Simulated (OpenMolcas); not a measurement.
## How methods differ on BHF2 (SMILES FBF)

BHF2 has 4 atoms, charge 0, and is taken as a singlet. As SMILES, `FBF`. Geometry: relaxed at PBE0-D4/def2-TZVP.

```jsonl
{"atom": "F", "x (Å)": "1.1543", "y (Å)": "0.4569", "z (Å)": "-0.3619"}
{"atom": "B", "x (Å)": "-0.0019", "y (Å)": "-0.0310", "z (Å)": "0.0252"}
{"atom": "F", "x (Å)": "-1.0954", "y (Å)": "0.5287", "z (Å)": "-0.4389"}
{"atom": "H", "x (Å)": "-0.0570", "y (Å)": "-0.9546", "z (Å)": "0.7756"}
```

Each level gives the energy change with the F1–B2 bond stretched from 1.313 to 2.298 Å (eV). The values are calculated.

```
                     level                   kind     program  value (eV)  less FCI/STO-3G  CPU time (all runs)
    HF/STO-3G (restricted)           Hartree–Fock  OpenMolcas        8.00            +2.62                3.1 s
 SVWN5/STO-3G (restricted)                    LDA  OpenMolcas        6.49            +1.11                6.7 s
   PBE/STO-3G (restricted)                    GGA  OpenMolcas        5.97            +0.59                8.3 s
M06-2X/STO-3G (restricted)        hybrid meta-GGA  OpenMolcas        7.05            +1.67                  9 s
  PBE0/STO-3G (restricted)          global hybrid  OpenMolcas        6.64            +1.26                7.1 s
B2PLYP/STO-3G (restricted)          double hybrid  OpenMolcas        6.51            +1.13                7.3 s
  CISD/STO-3G (restricted)  coupled cluster or CI  OpenMolcas        5.75            +0.37                3.4 s
                FCI/STO-3G     exact in the basis  OpenMolcas        5.38             0.00              3.3 min
```

FCI/STO-3G is exact within its basis and frozen core, so for wave-function methods in that basis the difference is their error; functionals converge differently with the basis, so for them it is only a difference. Spin-restricted single references rise too steeply as a bond breaks, Hartree–Fock most of all. Perturbation and coupled-cluster corrections on them can overshoot downwards. The first shape isn't each level's own minimum. The values span 5.38 to 8.00 eV. All rows use very small basis sets, so even the best lies far from the true value. CPU times are rough (shared hosts): they show what a rung costs within a factor of a few.

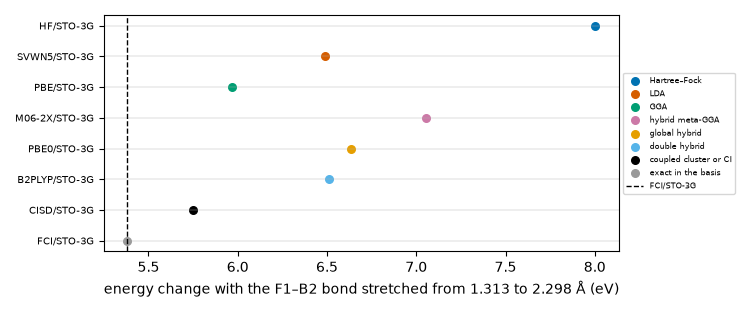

The values of the table, level by level.

Run times: 16 timed runs behind this (inputs of 4 atoms) took 1.6 s to 1.7 min of wall time each (median 3.8 s), on one thread of Arm Neoverse V2. Launch command of the longest: `pymolcas step2.inp > step2.log`. The machines were shared, so the times are rough.
